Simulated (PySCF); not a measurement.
**C2 (SMILES [C]#[C]) at MP2/STO-3G**

What is the energy change on altering one bond length of C2 at MP2/STO-3G? 

The calculation is run with PySCF 2.14.0.

22 further runs of the same task are left out: 11 that didn't finish, 11 set aside as unsound or not needed.

**1. The structure to begin with**

C2: 2 atoms, total charge 0, spin state singlet. As SMILES, `[C]#[C]`. Geometry: relaxed at PBE0-D4/def2-TZVP.

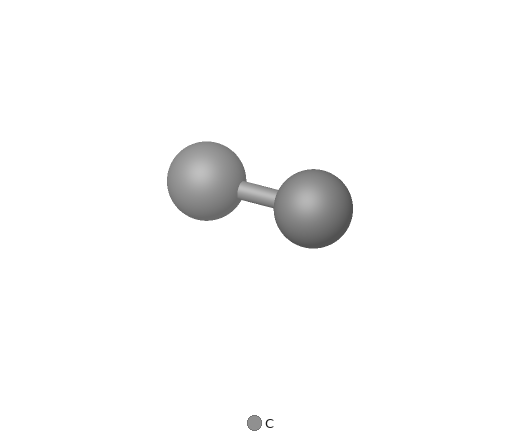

The structure, seen from a chosen angle (carbon grey).

**2. A single-point energy at MP2/STO-3G**

calc.py reads:

```python
from pyscf import gto, scf, mp

system = gto.Mole()
system.atom = [
    ('C', (0.000000, -0.000000, -0.042700)),
    ('C', (-0.000000, 0.000000, 1.203460)),
]
system.charge = 0
system.basis = 'sto-3g'
system.spin = 0
system.max_memory = 1860
system.verbose = 3
system.build()

calc0 = scf.RHF(system)
calc0.conv_tol = 1e-10
calc0.kernel()
if not calc0.converged:
    calc0 = calc0.newton().run(calc0.mo_coeff, calc0.mo_occ)

pt = mp.MP2(calc0, frozen=2).run()
e_final = pt.e_tot
print('E(%s) = %.9f' % ('MP2', e_final))
```

Started as:

```bash
$ OMP_NUM_THREADS=1 python calc.py
```

The log of the run:

```text
converged SCF energy = -74.4218826813531
E(RMP2) = -74.6654411617923  E_corr = -0.243558480439205
E(SCS-RMP2) = -74.6606894529529  E_corr = -0.238806771599865
E(MP2) = -74.665441162
```

Wall time 0.74 s (1 thread of Arm Neoverse V1, shared host); peak memory 0.12 GiB.

**3. The distorted shape, same level**

input.py reads:

```python
from pyscf import gto, scf, mp

molecule = gto.M(
    atom='''
C      0.000000     0.000000    -2.285740
C      0.000000     0.000000     1.203460
''',
    charge=0,
    verbose=3,
    max_memory=1860,
    basis='sto-3g',
)

mf = scf.RHF(molecule)
mf.conv_tol = 1e-10
mf.kernel()
if not mf.converged:
    mf = mf.newton().run(mf.mo_coeff, mf.mo_occ)

pt = mp.MP2(mf, frozen=2).run()
e_final = pt.e_tot
print('E(%s) = %.9f' % ('MP2', e_final))
```

Started as:

```bash
$ OMP_NUM_THREADS=1 python input.py
```

The log of the run:

```text
converged SCF energy = -73.8695380774764
E(RMP2) = -74.8552429619345  E_corr = -0.985704884458096
E(SCS-RMP2) = -74.8360045569759  E_corr = -0.966466479499501
E(MP2) = -74.855242962
```

Wall time 0.74 s (1 thread of Arm Neoverse V1, shared host); peak memory 0.12 GiB.

**4. What came out**

At MP2/STO-3G, 2 core orbitals frozen:

| quantity | value |
| --- | --- |
| first shape: total energy | -74.66544 Eh |
| first shape: dipole moment (Hartree–Fock density) | 0.00 D |
| first shape: HOMO energy (Hartree–Fock orbitals) | -10.03 eV |
| first shape: LUMO energy (Hartree–Fock orbitals) | 0.88 eV |
| first shape: HOMO–LUMO gap (Hartree–Fock orbitals) | 10.91 eV |
| first shape: correlation energy (2 core orbitals frozen) | -243.6 mEh |
| distorted shape: total energy | -74.85524 Eh |
| distorted shape: dipole moment (Hartree–Fock density) | 0.00 D |
| distorted shape: HOMO energy (Hartree–Fock orbitals) | -1.40 eV |
| distorted shape: LUMO energy (Hartree–Fock orbitals) | 2.73 eV |
| distorted shape: HOMO–LUMO gap (Hartree–Fock orbitals) | 4.12 eV |
| distorted shape: correlation energy (2 core orbitals frozen) | -985.7 mEh |
| energy change with the C1–C2 bond stretched from 1.246 to 3.489 Å | -5.165 eV |

In words: One bond (distorted shape) is far stretched, which a spin-restricted single reference describes badly; perturbation theory on it can break down and give far too much correlation. With the C1–C2 bond stretched from 1.246 to 3.489 Å the energy falls by 5.16 eV (119 kcal/mol). The first shape isn't relaxed at this level, so the change isn't measured from a minimum. A restricted reference can't describe the breaking bond well at this length. The minimal basis adds a large error of its own.
